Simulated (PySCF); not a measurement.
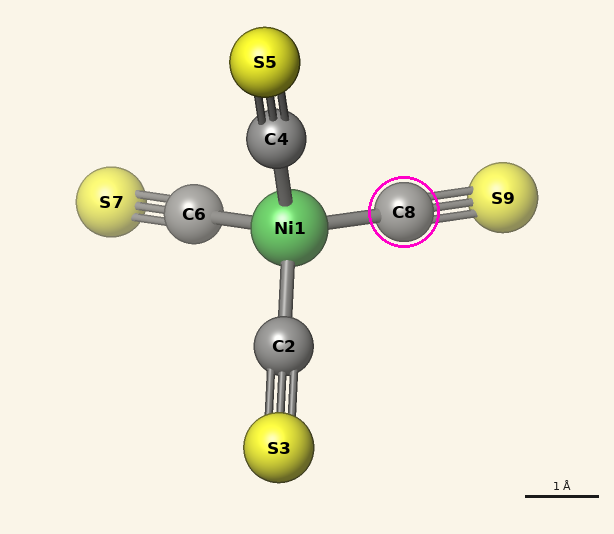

Orthographic view. Distant atoms are faded towards the background colour. The species is neutral and a spin singlet. Computed geometry: PBE0-D3(BJ)/def2-SVP optimisation. No frequency run is at hand to confirm it as a minimum.

Which atoms are bonded to the circled atom?

The circled atom is C8; it is bonded to Ni1, S9.

What is the shortest path along bonds from the circled atom to S7?

C8–Ni1–C6–S7, 3 bonds; through space the two are 4.29 Å apart.

Which atom is nearest the viewer?

S5, 2.4 Å in front of the mean position.

Which atom is farthest from the viewer?

S7, 2.2 Å behind the mean position.

Cost: the PBE0-D3(BJ)/def2-SVP geometry optimisation behind this (9 atoms in its input) took 2.9 min on one thread of Arm Neoverse V2, with a peak memory of 0.7 GiB. The host was shared, so the time is rough.
